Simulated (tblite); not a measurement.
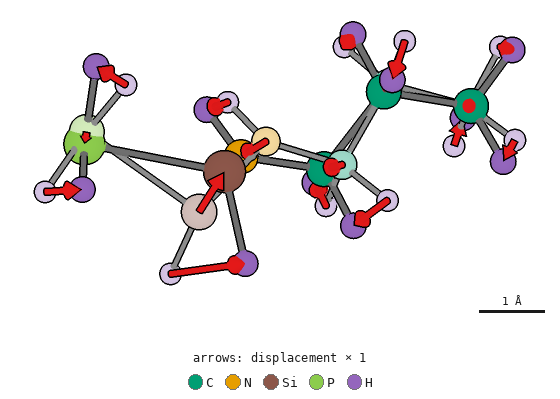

This is a relaxation of C3H11NPSi (multiplicity 2). The starting structure is drawn faded, the final one solid; red arrows show the displacements, at their true length. The two geometries are superimposed by the best rigid fit.

A ball-and-stick model, seen at a tilt.

The calculation used GFN2-xTB geometry optimisation, gas phase (tblite 0.8.0). 

What happened in the run?

The energy falls by 0.337 eV in 160 geometry steps. An H atom moves most after the best rigid fit: 1.84 Å. By element the largest moves are H 1.84 Å, N 0.83 Å, Si 0.77 Å, C 0.64 Å, P 0.19 Å. Near-neighbour distances that change, for instance: H–P 1.416 → 1.380 Å, P–Si 2.208 → 2.236 Å, N–Si 1.698 → 1.725 Å, C–H 1.111 → 1.093 Å. Bond angles that change, for instance: Si–N–H 107.0° → 117.5°, Si–P–H 97.9° → 92.9°, P–Si–H 107.5° → 112.0°. Among other motions, groups turn about P–Si by about 35°.

Cost: the GFN2-xTB geometry optimisation behind this (17 atoms in its input) took 0.94 s on one thread of Arm Neoverse V2, with a peak memory of 0.18 GiB. The host was shared with other jobs.
